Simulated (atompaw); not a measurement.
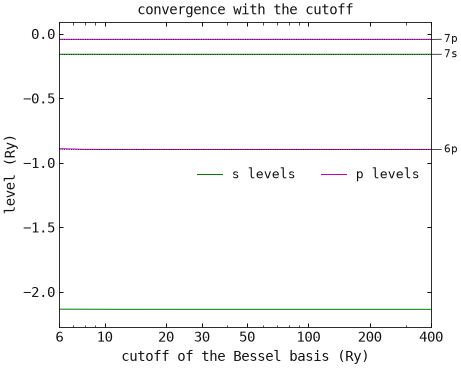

The pseudo-atom Hamiltonian at the reference potential is diagonalised in spherical Bessel functions (20 bohr box) up to the cutoff. Curves: the lowest levels of each channel that holds a bound state. Dotted lines: the all-electron valence levels.

Input of atompaw 4.2.0.5:

```
Fr 87
GGA-PBE scalarrelativistic loggrid 2001 logderivrange -3 5 201
7 7 5 4 0 0
7 0 1
7 1 0
0 0 0
c
c
c
c
c
c
v
c
c
c
c
v
v
c
c
c
c
2
3.00 2.55 2.25 1.70
y
1.2
n
n
y
0.1
y
2.75
n
custom polynom gramschmidtortho besselshape
bessel
3.00
3.00
2.50
3.00
3.00
3.00
```

Launched with:
```bash
atompaw < Fr.input > Fr.log
```

Functional and relativity: PBE, scalar-relativistic.

> Check the spectrum for spurious states.

Ghost state below the valence levels: s at -29.1 eV. A ghost is a curve that settles on no dotted line: a bound state with no counterpart among the valence levels. The s ghost lies close to the 6s core level of the all-electron atom (-2.09 Ry), so the potential binds a state that should have stayed in the core. In Ry: s -2.14.

> Read the all-electron valence levels.

7s: -0.16 Ry; 6p: -0.90 Ry; 7p: -0.04 Ry.

> From which cutoff on does the ghost show?

The lowest s curve lies clearly below the lowest valence level of its channel already at the lowest cutoff, 6 Ry, and ends at -2.14 Ry.

Cost: the atompaw run behind this took 2.3 min on one thread (processor not recorded).
